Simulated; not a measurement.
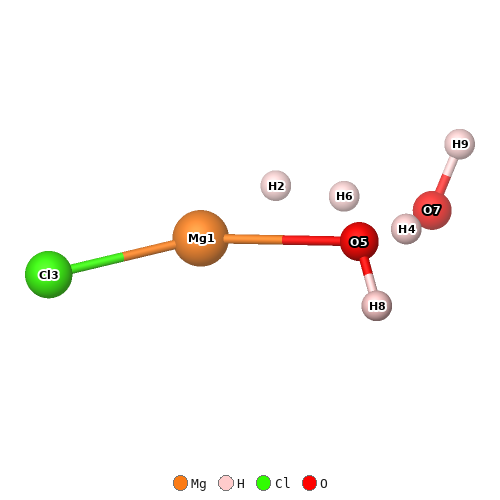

The system is the reacting system ClH₅MgO₂ (fragments ClH₃MgO + H₂O where the first distance is long, ClH₃MgO₂ + H₂ where the second is long); the picture shows the reference structure. 
- Coordinates scanned: (1) distance H2–H6 (bond that forms); (2) distance Mg1–H2 (bond that breaks).
- Relaxed at each point: all other coordinates.
- The grid has 13 × 13 points.
- Points are written as (first, second).
- All energies are given in kJ/mol relative to a guessed transition structure relaxed with its forming and breaking bonds held.
- Energies and slopes of some neighbouring points disagree (a jump in structure or state, or too coarse a mesh). The reference is spin-restricted, so regions where a bond is pulled apart into radicals lie too high.
- These are results of RKS PBE-D4/def2-SVP, not measurements.

Its coordinates:

```csv
atom,x (Å),y (Å),z (Å)
Mg,-0.6407,1.1101,-1.1181
H,0.1194,-0.9943,-1.4807
Cl,-1.6695,2.6534,-2.3225
H,0.3346,-0.3329,1.0834
O,0.1109,0.9175,1.1707
H,0.3020,-1.2394,-0.5449
O,0.5360,-1.5280,0.6799
H,-0.6007,1.0497,1.8255
H,1.5081,-1.6361,0.7066
```

Range: distance H2–H6 (bond that forms) from 0.666 to 1.866 Å; distance Mg1–H2 (bond that breaks) from 1.548 to 3.048 Å.

> What will the energy surface look like?

The lowest grid point is at (0.794 Å, 2.313 Å), −170 kJ/mol from a guessed transition structure relaxed with its forming and breaking bonds held. Some other grid points that lie below all their computed neighbours, which need not make them true minima: (1.504 Å, 1.813 Å) (47 kJ/mol higher). The energy also falls towards the edge at (1.866 Å, 3.048 Å) (16 kJ/mol above the lowest), where a further well may lie outside the range. The highest grid point, (1.866 Å, 2.452 Å), lies 128 kJ/mol above the lowest.

```csv
"second ↓, first →",0.666,0.720,0.794,0.878,0.970,1.068,1.171,1.278,1.389,1.504,1.621,1.742,1.866
3.048,−144,−161,−166,−154,−129,−96,−140,−146,−150,−152,−154,−154,−154
2.893,−145,−162,−167,−155,−130,−98,−132,−138,−143,−147,−149,−150,−151
2.742,−146,−164,−168,−156,−131,−100,−123,−131,−137,−141,−144,−146,−148
2.595,−147,−165,−169,−157,−133,−103,−114,−123,−130,−135,−139,−143,−145
2.452,−148,−166,−170,−158,−83,−66,−55,−53,−53,−51,−49,−46,−43
2.313,−148,−166,−170,−158,−89,−76,−69,−71,−72,−71,−69,−67,−64
2.179,−147,−165,−169,−157,−95,−85,−84,−88,−89,−89,−88,−86,−83
2.050,−144,−162,−166,−154,−99,−93,−97,−102,−104,−105,−104,−102,−100
1.928,−138,−156,−161,−149,−102,−100,−107,−113,−116,−117,−116,−115,−113
1.813,−129,−147,−151,−140,−100,−103,−112,−119,−122,−123,−123,−122,−120
1.708,−115,−133,−137,−125,−93,−101,−111,−118,−121,−123,−123,−122,−121
1.615,−97,−114,−118,−106,−80,−92,−102,−109,−113,−115,−116,−115,−114
1.548,−79,−96,−100,−87,−65,−79,−90,−97,−102,−104,−104,−104,−103
```

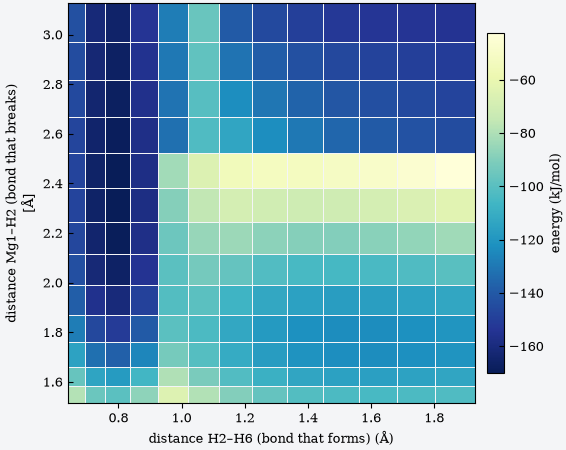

The picture shows one coloured cell a grid point.

Each point was launched as `dft run input.yaml --threads 1 --pin off --max-ram 2560MiB --backend cpu --events-out ev --progress --plain --runs-dir out`. The whole map (169 points run) took 36 min on 1 thread of Arm Neoverse V2, on a shared host.
